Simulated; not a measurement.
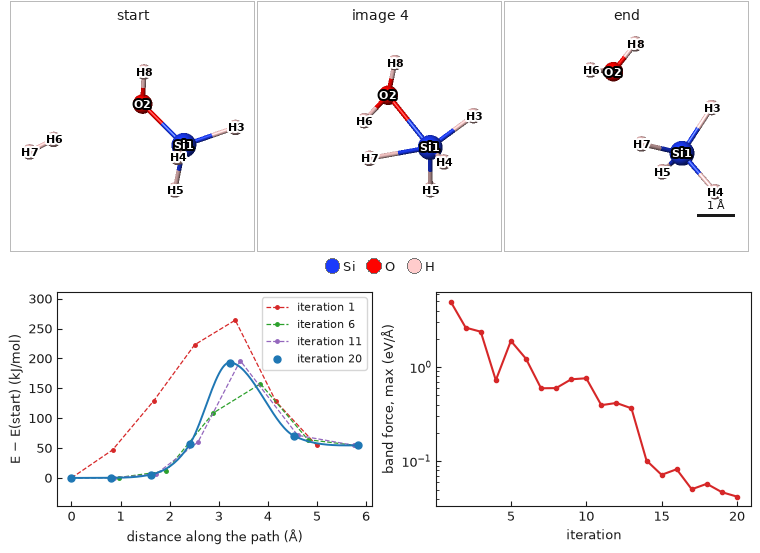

A search for the minimum-energy path of SiH6O, made up of SiH$_{4}$O and H2 by the nudged elastic band. Images are numbered from 0 (start) to 6 (end). The plot follows the band through its iterations. A ball-and-stick model, seen face on.

These are results of RKS PBE-D4/def2-TZVP, not measurements. Set-up: 5 movable images; climbing image; force threshold 0.05 eV/Å; iteration limit 60; starting path through a guess of the saddle point.

Q: How did the profile develop, and is the result final?

A: The result is final at these settings. The band converged in 20 iterations. The largest component of the band force went from 5 to 0.042 eV/Å. The climbing image converged on the top of the path. Its vibrational analysis gives one imaginary mode (1142i cm⁻¹), as a transition state must have. The first iteration put the highest image at 264.1 kJ/mol. The highest point, image 4, lies 193.1 kJ/mol above the start and 138.6 kJ/mol above the end; the end is at +54.5 kJ/mol relative to the start.

Limits of the set-up: the start holds two separate molecules, 2.6 Å apart at their closest, whose relative position is a soft coordinate.

Wall time of the runs: PBE-D4/def2-TZVP vibrational analysis, 35 s; PBE-D4/def2-TZVP path search (8 atoms), 1.7 min. They ran on 2 threads of Intel Xeon 6975P-C (Granite Rapids). The times give a sense of scale, and aren't a controlled comparison. The hosts were shared with other jobs. The program was a development build.
